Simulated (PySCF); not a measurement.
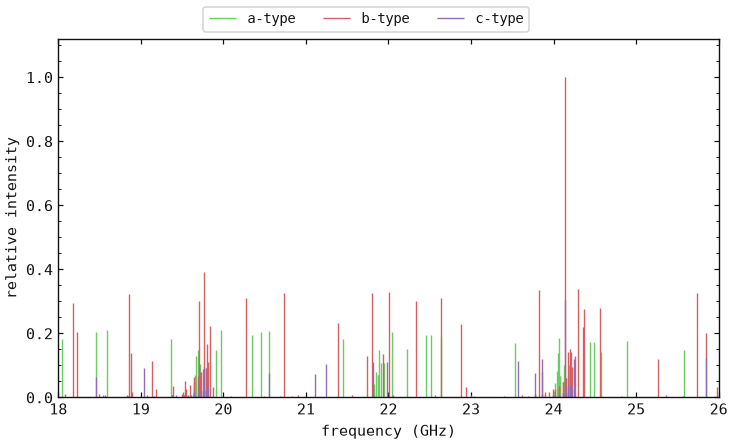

C₃H₉AlF₂O, SMILES C[O+]([AlH3-])CC(F)F, singlet. Simulated rotational absorption lines between 18 and 26 GHz at 3 K: rigid rotor with the equilibrium constants and dipole of one optimised conformer (PBE0-D3(BJ)/def2-SVP, PySCF), commonest isotopes; no centrifugal distortion, hyperfine structure, internal rotation or nuclear-spin weights; lines within 1 MHz of each other are summed. Lines of different type are drawn apart.

### What are the rotational constants, and what kind of rotor is it?

Rotational constants A, B, C = 3.293, 1.185, 0.9914 GHz; Ray's κ = −0.83, an asymmetric top on the prolate side.

### Which dipole components drive the lines?

|μa|, |μb|, |μc| = 1.96, 2.69, 1.47 D; b-type lines carry 55 % of the intensity in this range.

Known limits of this run: coarse grid, loose stop and no frequency check, small forces are noise and the end may be a saddle.

The PBE0-D3(BJ)/def2-SVP geometry optimisation behind this (16 atoms in its input) took 72 s of wall time on one thread of Arm Neoverse V1, with a peak memory of 0.59 GiB. The host was shared, so the time is rough.
